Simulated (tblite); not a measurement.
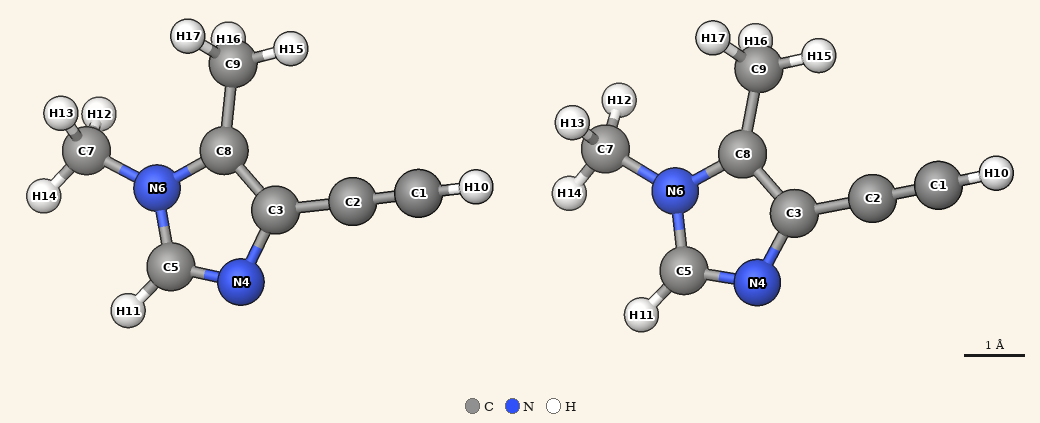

Two geometries of C7H8N2, drawn at one scale. One is the start of a relaxation, the other its converged end. Style: ball-and-stick. Shown at a tilt.

These are results of tblite 0.8.0, GFN2-xTB geometry optimisation, gas phase, not measurements. 

Question: Which geometry has the lower energy?

Answer: The left one is the relaxed one. Over 74 geometry steps the energy falls by 36.6 kJ/mol. The atom that moves furthest after the best rigid fit is H12 (0.31 Å). Largest moves by element: H 0.31 Å, C 0.14 Å, N 0.06 Å. Near-neighbour distances that change, for instance: C7–H13 1.140 → 1.093 Å, N4–C5 1.341 → 1.299 Å, N6–C7 1.465 → 1.433 Å, C9–H16 1.116 → 1.091 Å. Among the angles between lasting bonds that change: C2–C3–N4 129.5° → 123.0°, N4–C5–N6 106.4° → 112.6°, C3–C8–C9 125.9° → 131.1°.

The GFN2-xTB geometry optimisation behind this (17 atoms in its input) took 0.39 s of wall time on one thread of Arm Neoverse V2, with a peak memory of 0.18 GiB. The host was shared, so the time is rough.
